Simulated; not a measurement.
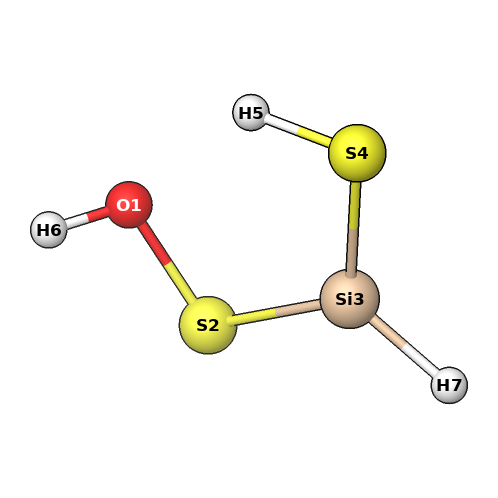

State: charge +1, singlet. The geometry was computed by an optimisation with PBE0-D4/def2-TZVP. No frequency run is at hand to confirm it as a minimum.

### Describe the coordination of atom 2.

S2 has 2 neighbours (O1 at 1.64, Si3 at 2.06 Å); the arrangement is bent.

### Describe the coordination of atom 3.

Si3 has 3 neighbours (S2 at 2.06, S4 at 2.04, H7 at 1.47 Å); the arrangement is trigonal planar.

### Describe the coordination of atom 1.

O1 has 2 neighbours (S2 at 1.64, H6 at 0.97 Å); the arrangement is bent.

### How are the neighbours of atom 4 arranged?

S4 has 2 neighbours (Si3 at 2.04, H5 at 1.36 Å); the arrangement is bent.

### What is the dihedral angle O1–S2–Si3–S4?

0° in size, that is syn (eclipsed).

Cost: the PBE0-D4/def2-TZVP run behind this (7 atoms in its input) took 36 s (wall time) on 2 threads of Intel Xeon Platinum 8175M. The host was shared, and the program was a development build.
